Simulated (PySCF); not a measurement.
## Run report: C2H3BCuF2 (charge +1), geometry relaxation

C2H3BCuF2, charge +1, computed with PBE0-D3(BJ)/def2-SVP geometry optimisation, gas phase (PySCF 2.14.0).

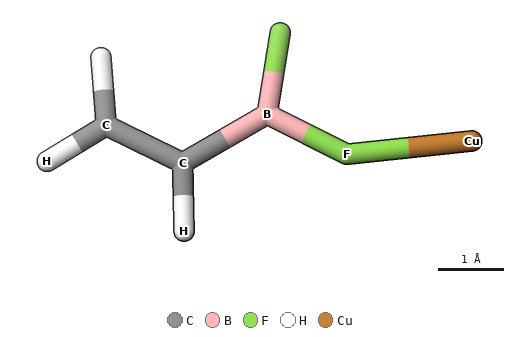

Figure 1. The input geometry (stick view, seen at an oblique angle). Sticks mark near contacts. Bond lengths as drawn: B–C 1.52 Å, B–F 1.30 to 1.41 Å, Cu–F 1.96 Å, C–C 1.34 Å and C–H 1.08 Å.

**Key numbers**

| quantity | value |
| --- | --- |
| outcome | converged |
| total energy | −1941.884828 hartree |
| point group | Cs |
| hardware | 1 CPU thread, shared host |
| wall time | 1.8 min |
| peak memory | 0.48 GiB |

**Input file**
```
{"job": {"xc": "PBE0", "basis": "def2-SVP", "d3": "d3bj", "grid": 1, "kind": "geom"}, "charge": 1, "multiplicity": 1}
C     -1.195141     0.476337    -0.090600
C     -0.325891    -0.472169     0.288120
B      1.182035    -0.262652     0.298985
F      2.083480    -1.265547     0.707430
F      1.861784     0.795448    -0.037067
H     -0.861388     1.449424    -0.413312
H     -2.259453     0.305368    -0.086092
H     -0.717754    -1.431065     0.601339
Cu     3.956504    -1.776743     0.988076
```

The first line tells a small driver script what to run in PySCF; the rest is the geometry in Å.

Launch command:
```bash
OMP_NUM_THREADS=1 python <driver script> task.json out
```

**The program's output**
```
step   0  E = -1941.87989963  max force = 0.012308
step   1  E = -1941.88134912  max force = 0.004820
step   2  E = -1941.88185136  max force = 0.004415
step   3  E = -1941.88211460  max force = 0.002292
step   4  E = -1941.88227307  max force = 0.001745
step   5  E = -1941.88237947  max force = 0.002692
step   6  E = -1941.88245708  max force = 0.003643
step   7  E = -1941.88257217  max force = 0.003763
step   8  E = -1941.88288302  max force = 0.004364
step   9  E = -1941.88335778  max force = 0.012549
step  10  E = -1941.88383591  max force = 0.006928
step  11  E = -1941.88399137  max force = 0.007630
step  12  E = -1941.88363858  max force = 0.008408
step  13  E = -1941.88448598  max force = 0.001410
step  14  E = -1941.88464231  max force = 0.001514
step  15  E = -1941.88472026  max force = 0.002274
step  16  E = -1941.88475965  max force = 0.001357
step  17  E = -1941.88481458  max force = 0.000451
step  18  E = -1941.88482813  max force = 0.000339
optimisation converged
```

**Trajectory as extended XYZ (Å, eV, eV/Å), 19 frames, from step=0 to step=18**
```
9
Properties=species:S:1:pos:R:3:forces:R:3 step=0 energy=-52841.24355
C    -1.1951    0.4763   -0.0906    0.4869  -0.1468   0.0783
C    -0.3259   -0.4722    0.2881    0.4101  -0.1640   0.0733
B     1.1820   -0.2626    0.2990    0.2627   0.1034  -0.0188
F     2.0835   -1.2655    0.7074   -0.6329  -0.2346   0.0372
F     1.8618    0.7954   -0.0371   -0.0935   0.4114  -0.1272
H    -0.8614    1.4494   -0.4133    0.1682   0.5830  -0.1960
H    -2.2595    0.3054   -0.0861   -0.5894  -0.1176   0.0012
H    -0.7177   -1.4311    0.6013   -0.1590  -0.4478   0.1511
Cu    3.9565   -1.7767    0.9881    0.1469   0.0131   0.0009
9
Properties=species:S:1:pos:R:3:forces:R:3 step=1 energy=-52841.28300
C    -1.0995    0.3218   -0.4513   -0.0811   0.0487   0.0468
C    -0.2842   -0.5793    0.1266   -0.0495   0.0569  -0.0020
B     1.1455   -0.2173    0.4776   -0.1994   0.0096   0.2181
F     1.9137   -1.1506    1.1782    0.2479  -0.0258  -0.0692
F     1.7798    0.9107    0.2903    0.0818  -0.1417  -0.1094
H    -0.7457    1.3112   -0.7631   -0.0025  -0.0158   0.0371
H    -2.1637    0.1124   -0.6111    0.0748  -0.0064  -0.1006
H    -0.6858   -1.5547    0.4223    0.0249   0.0227  -0.0165
Cu    3.8680   -1.3367    1.5919   -0.0967   0.0518  -0.0043
9
Properties=species:S:1:pos:R:3:forces:R:3 step=2 energy=-52841.29666
C    -1.0918    0.3394   -0.4448    0.0845  -0.0001  -0.0440
C    -0.3226   -0.5854    0.1590   -0.0169  -0.0828   0.2270
B     1.1120   -0.2600    0.5285    0.1296   0.0231  -0.1001
F     1.9387   -1.1704    1.1927   -0.1518  -0.2037   0.0168
F     1.7705    0.8386    0.2703    0.0347   0.2071  -0.0387
H    -0.6974    1.3264   -0.7092   -0.0213   0.0120  -0.0049
H    -2.1376    0.1452   -0.7038    0.0091   0.0009   0.0066
H    -0.7499   -1.5570    0.4264   -0.0100  -0.0103  -0.0503
Cu    3.9062   -1.2594    1.5423   -0.0579   0.0538  -0.0124
9
Properties=species:S:1:pos:R:3:forces:R:3 step=3 energy=-52841.30383
C    -1.0805    0.3414   -0.4391   -0.0505  -0.0596  -0.0692
C    -0.3235   -0.5868    0.1747    0.0356   0.1179   0.0865
B     1.1118   -0.2496    0.5250    0.0683  -0.0734  -0.0589
F     1.9223   -1.1828    1.1766   -0.0011  -0.0740   0.0210
F     1.7717    0.8499    0.2633   -0.0036   0.0164   0.0393
H    -0.6873    1.3295   -0.7006    0.0142  -0.0001   0.0088
H    -2.1210    0.1455   -0.7150   -0.0292   0.0170   0.0119
H    -0.7479   -1.5621    0.4321   -0.0044   0.0107  -0.0327
Cu    3.8824   -1.2674    1.5445   -0.0293   0.0451  -0.0067
9
Properties=species:S:1:pos:R:3:forces:R:3 step=4 energy=-52841.30814
C    -1.0857    0.3471   -0.4424    0.0467   0.0193  -0.0039
C    -0.3185   -0.5699    0.1764   -0.0421   0.0069  -0.0421
B     1.1244   -0.2573    0.5168   -0.0120   0.0541   0.0167
F     1.9178   -1.2118    1.1583    0.0005  -0.0341  -0.0267
F     1.7938    0.8441    0.2817   -0.0042  -0.0897   0.0233
H    -0.6980    1.3356   -0.7106    0.0010   0.0156  -0.0007
H    -2.1286    0.1463   -0.7072   -0.0016   0.0013   0.0081
H    -0.7439   -1.5469    0.4234    0.0054  -0.0156   0.0242
Cu    3.8669   -1.2695    1.5650    0.0061   0.0422   0.0012
9
Properties=species:S:1:pos:R:3:forces:R:3 step=5 energy=-52841.31103
C    -1.0710    0.3640   -0.4412   -0.0087   0.0362   0.0571
C    -0.3303   -0.5737    0.1792    0.0032  -0.0377  -0.1384
B     1.1207   -0.2939    0.5092   -0.0048   0.0811   0.1029
F     1.9167   -1.2616    1.1257   -0.0742  -0.0612  -0.0456
F     1.7974    0.8093    0.3019    0.0192  -0.0554  -0.0263
H    -0.6615    1.3459   -0.7020    0.0121  -0.0019   0.0039
H    -2.1196    0.1917   -0.7043    0.0102  -0.0072  -0.0124
H    -0.7742   -1.5468    0.4088   -0.0047   0.0041   0.0509
Cu    3.8500   -1.2174    1.5843    0.0479   0.0421   0.0079
9
Properties=species:S:1:pos:R:3:forces:R:3 step=6 energy=-52841.31315
C    -1.0494    0.3969   -0.4290    0.0156   0.0661   0.0979
C    -0.3447   -0.5786    0.1749   -0.0106  -0.0875  -0.1537
B     1.1176   -0.3550    0.4918    0.0243   0.0243   0.0669
F     1.9125   -1.3559    1.0500   -0.1874  -0.0778  -0.0128
F     1.8189    0.7401    0.3172    0.0430   0.0401  -0.0269
H    -0.5970    1.3667   -0.6637   -0.0172  -0.0021  -0.0215
H    -2.1037    0.2729   -0.6974    0.0234  -0.0132  -0.0114
H    -0.8208   -1.5412    0.3833    0.0013   0.0030   0.0508
Cu    3.7946   -1.1283    1.6344    0.1075   0.0472   0.0107
9
Properties=species:S:1:pos:R:3:forces:R:3 step=7 energy=-52841.31628
C    -1.0383    0.4159   -0.4203   -0.0409   0.0090   0.0435
C    -0.3456   -0.5824    0.1600    0.0198  -0.0286  -0.0754
B     1.1192   -0.3845    0.4811    0.0390  -0.0158   0.0364
F     1.9035   -1.3978    1.0289   -0.1935  -0.0827   0.0052
F     1.8379    0.7028    0.3198    0.0522   0.0852  -0.0195
H    -0.5818    1.3848   -0.6505    0.0266  -0.0218   0.0036
H    -2.0951    0.3058   -0.6835    0.0018  -0.0007  -0.0037
H    -0.8374   -1.5374    0.3682    0.0014   0.0072   0.0107
Cu    3.7658   -1.0897    1.6578    0.0934   0.0482  -0.0007
9
Properties=species:S:1:pos:R:3:forces:R:3 step=8 energy=-52841.32474
C    -1.0063    0.4567   -0.3974   -0.0248  -0.0370  -0.0829
C    -0.3519   -0.6004    0.1178    0.0439   0.0523   0.1440
B     1.1147   -0.4581    0.4570    0.0178  -0.2244  -0.0217
F     1.8604   -1.4965    1.0009   -0.1555  -0.0309   0.0403
F     1.8788    0.6077    0.3232    0.0945   0.1618   0.0203
H    -0.4951    1.4041   -0.5987   -0.0215   0.0083  -0.0032
H    -2.0701    0.4109   -0.6502   -0.0147   0.0201   0.0160
H    -0.8820   -1.5351    0.3266    0.0074   0.0039  -0.0776
Cu    3.6796   -0.9717    1.6823    0.0529   0.0460  -0.0351
9
Properties=species:S:1:pos:R:3:forces:R:3 step=9 energy=-52841.33765
C    -0.9474    0.5121   -0.3785   -0.0992  -0.1018  -0.2307
C    -0.3540   -0.6096    0.0693    0.1369   0.1939   0.3726
B     1.1052   -0.5647    0.4601   -0.1857  -0.6453  -0.0535
F     1.7664   -1.6325    1.0332   -0.2219   0.1273  -0.0426
F     1.9557    0.4511    0.3584    0.2101   0.3413   0.0317
H    -0.3907    1.4385   -0.5524    0.0165   0.0033   0.0311
H    -2.0132    0.5333   -0.6233   -0.0510   0.0457   0.0324
H    -0.9404   -1.5123    0.2698    0.0048  -0.0074  -0.1573
Cu    3.5467   -0.7982    1.6248    0.1894   0.0429   0.0163
9
Properties=species:S:1:pos:R:3:forces:R:3 step=10 energy=-52841.35066
C    -0.9539    0.5033   -0.4086   -0.0521  -0.1251  -0.2324
C    -0.3557   -0.5988    0.0808    0.0742   0.1789   0.3562
B     1.0886   -0.5447    0.5222   -0.0998  -0.3529   0.0626
F     1.7167   -1.5816    1.1742   -0.0857   0.0709  -0.0919
F     1.9576    0.4590    0.3902    0.1489   0.1532  -0.0240
H    -0.4103    1.4349   -0.5953    0.0357   0.0005   0.0457
H    -2.0144    0.5014   -0.6764   -0.0471   0.0392   0.0314
H    -0.9400   -1.5014    0.2878   -0.0006  -0.0083  -0.1423
Cu    3.6394   -0.8547    1.4866    0.0264   0.0435  -0.0054
9
Properties=species:S:1:pos:R:3:forces:R:3 step=11 energy=-52841.35489
C    -0.9213    0.5279   -0.4225    0.0692  -0.0350  -0.0820
C    -0.3623   -0.5756    0.1100   -0.0643   0.0529   0.1121
B     1.0703   -0.5988    0.5794   -0.1559  -0.3020   0.0899
F     1.6501   -1.6423    1.2395   -0.1982   0.0137  -0.1119
F     2.0040    0.3657    0.4421   -0.0442   0.2908  -0.1524
H    -0.3510    1.4474   -0.5901    0.0088   0.0143   0.0247
H    -1.9737    0.5494   -0.7226   -0.0048   0.0022   0.0048
H    -0.9744   -1.4696    0.2682   -0.0029  -0.0057  -0.0227
Cu    3.5863   -0.7863    1.3574    0.3924  -0.0312   0.1375
9
Properties=species:S:1:pos:R:3:forces:R:3 step=12 energy=-52841.34529
C    -0.9497    0.4998   -0.4345    0.1214   0.1915   0.3003
C    -0.3838   -0.5528    0.1878   -0.2017  -0.2256  -0.4324
B     1.0694   -0.5528    0.5814    0.2564   0.3308  -0.1838
F     1.7216   -1.6103    1.1465   -0.0296  -0.0614   0.0925
F     1.9546    0.4509    0.4044   -0.0872  -0.2196   0.1718
H    -0.3898    1.4282   -0.5929   -0.0470   0.0118  -0.0547
H    -1.9961    0.4983   -0.7596    0.0723  -0.0774  -0.0575
H    -0.9618   -1.4765    0.2842   -0.0462  -0.0120   0.2207
Cu    3.6637   -0.8672    1.4441   -0.0384   0.0619  -0.0569
9
Properties=species:S:1:pos:R:3:forces:R:3 step=13 energy=-52841.36835
C    -0.9394    0.5082   -0.4233    0.0043  -0.0165  -0.0405
C    -0.3768   -0.5804    0.1343    0.0199  -0.0026   0.0176
B     1.0713   -0.5666    0.5612    0.0043  -0.0087   0.0725
F     1.7040   -1.6060    1.1861   -0.0631  -0.0266  -0.0420
F     1.9550    0.4367    0.4177    0.0378  -0.0094  -0.0048
H    -0.3745    1.4310   -0.5927    0.0040  -0.0035   0.0013
H    -1.9881    0.5166   -0.7369   -0.0052   0.0071   0.0170
H    -0.9738   -1.4844    0.2929   -0.0005   0.0111  -0.0083
Cu    3.6503   -0.8375    1.4221   -0.0016   0.0490  -0.0127
9
Properties=species:S:1:pos:R:3:forces:R:3 step=14 energy=-52841.37261
C    -0.9250    0.5158   -0.4267   -0.0065  -0.0033  -0.0067
C    -0.3789   -0.5798    0.1337    0.0068   0.0107   0.0130
B     1.0641   -0.5851    0.5742   -0.0051  -0.0639   0.0242
F     1.6845   -1.6298    1.1955   -0.0778  -0.0060  -0.0319
F     1.9629    0.4104    0.4330    0.0182   0.0231  -0.0075
H    -0.3485    1.4320   -0.5924    0.0047  -0.0014   0.0010
H    -1.9739    0.5393   -0.7390    0.0018  -0.0003  -0.0078
H    -0.9876   -1.4768    0.2861   -0.0063   0.0071   0.0042
Cu    3.6304   -0.8085    1.3971    0.0641   0.0340   0.0114
9
Properties=species:S:1:pos:R:3:forces:R:3 step=15 energy=-52841.37473
C    -0.9108    0.5233   -0.4296    0.0091   0.0065   0.0087
C    -0.3851   -0.5777    0.1402   -0.0112  -0.0025  -0.0173
B     1.0551   -0.6054    0.5870   -0.0093  -0.0459   0.0187
F     1.6675   -1.6527    1.2028   -0.0824  -0.0080  -0.0294
F     1.9657    0.3857    0.4474   -0.0189   0.0360  -0.0231
H    -0.3194    1.4311   -0.5886   -0.0025   0.0020  -0.0062
H    -1.9552    0.5604   -0.7552    0.0042  -0.0026  -0.0028
H    -1.0069   -1.4669    0.2839   -0.0059   0.0020   0.0162
Cu    3.6172   -0.7803    1.3736    0.1169   0.0125   0.0352
9
Properties=species:S:1:pos:R:3:forces:R:3 step=16 energy=-52841.37580
C    -0.9104    0.5240   -0.4305    0.0059   0.0073   0.0138
C    -0.3867   -0.5768    0.1414   -0.0112  -0.0056  -0.0217
B     1.0543   -0.6069    0.5857    0.0070  -0.0117  -0.0020
F     1.6688   -1.6566    1.1939   -0.0573  -0.0093  -0.0118
F     1.9630    0.3870    0.4487   -0.0135   0.0054  -0.0041
H    -0.3179    1.4309   -0.5913   -0.0004  -0.0002  -0.0052
H    -1.9548    0.5622   -0.7562    0.0040  -0.0031  -0.0042
H    -1.0103   -1.4648    0.2854   -0.0043   0.0019   0.0172
Cu    3.6220   -0.7814    1.3842    0.0698   0.0154   0.0180
9
Properties=species:S:1:pos:R:3:forces:R:3 step=17 energy=-52841.37730
C    -0.9030    0.5286   -0.4339   -0.0028   0.0020   0.0073
C    -0.3912   -0.5766    0.1400   -0.0034   0.0000  -0.0030
B     1.0492   -0.6179    0.5868    0.0135   0.0232  -0.0166
F     1.6603   -1.6706    1.1875   -0.0132  -0.0126   0.0082
F     1.9598    0.3777    0.4578   -0.0086  -0.0194   0.0036
H    -0.3016    1.4294   -0.5962    0.0018  -0.0023  -0.0042
H    -1.9464    0.5762   -0.7614    0.0012  -0.0002  -0.0030
H    -1.0242   -1.4574    0.2876    0.0003   0.0006   0.0053
Cu    3.6252   -0.7718    1.3932    0.0112   0.0087   0.0023
9
Properties=species:S:1:pos:R:3:forces:R:3 step=18 energy=-52841.37766
C    -0.8995    0.5314   -0.4355   -0.0005  -0.0012  -0.0001
C    -0.3926   -0.5759    0.1389   -0.0026   0.0025   0.0030
B     1.0472   -0.6233    0.5876    0.0076   0.0174  -0.0095
F     1.6539   -1.6770    1.1888   -0.0019  -0.0061   0.0072
F     1.9609    0.3708    0.4610   -0.0055  -0.0146  -0.0006
H    -0.2941    1.4293   -0.5984    0.0014  -0.0016  -0.0028
H    -1.9423    0.5829   -0.7643    0.0001   0.0009   0.0002
H    -1.0296   -1.4536    0.2875    0.0006  -0.0004   0.0013
Cu    3.6243   -0.7670    1.3959    0.0008   0.0030   0.0014
```

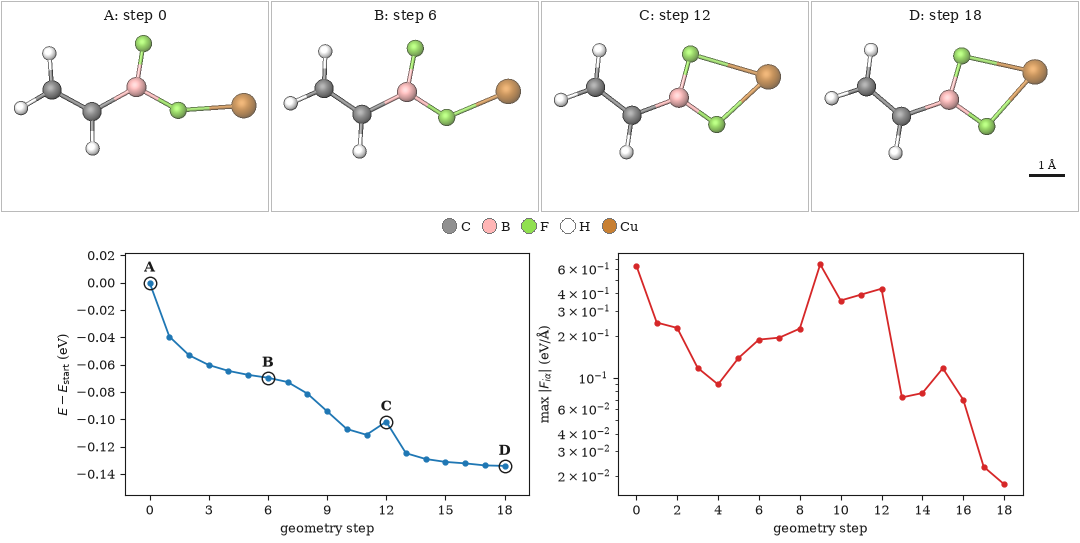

Figure 2. Frames of the relaxation (ball-and-stick view, seen at a tilt) above the curves, on which the letters mark them (steps are counted from 0).

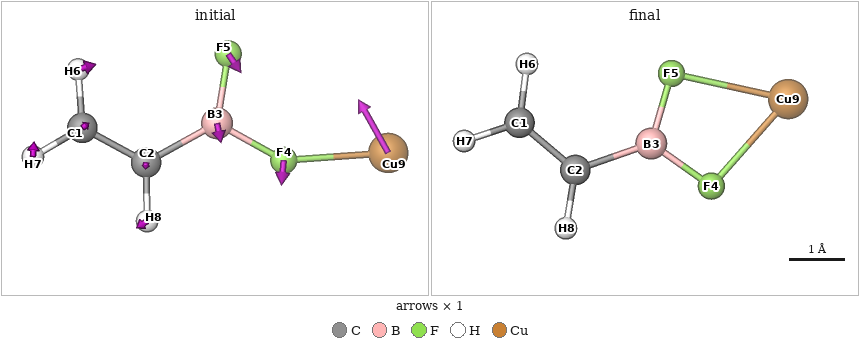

Figure 3. Before (left) and after (right) the relaxation, at one scale (ball-and-stick view, seen at a tilt). The pink arrows give the displacements, at true length. After 18 geometry steps the energy has fallen by 0.134 eV. Largest force component: 0.63 eV/Å at the start, 0.017 eV/Å at the end. Cu9 moves most after the best rigid fit: 1.13 Å. Largest moves by element: Cu 1.13 Å, F 0.48 Å, B 0.38 Å, H 0.36 Å, C 0.16 Å. Distances before and after: F5–Cu9 3.472 → 2.222 Å, F4–Cu9 1.962 → 2.180 Å, B3–F5 1.302 → 1.356 Å, B3–F4 1.409 → 1.356 Å. Among the angles that change: B3–F4–Cu9 146.9° → 97.0°, C2–B3–F4 122.5° → 125.7°, C2–B3–F5 128.8° → 126.3°. (Atoms are counted from 1 in the order of the input.)

Hardware: one thread of Arm Neoverse V1. The machine was shared with other jobs.
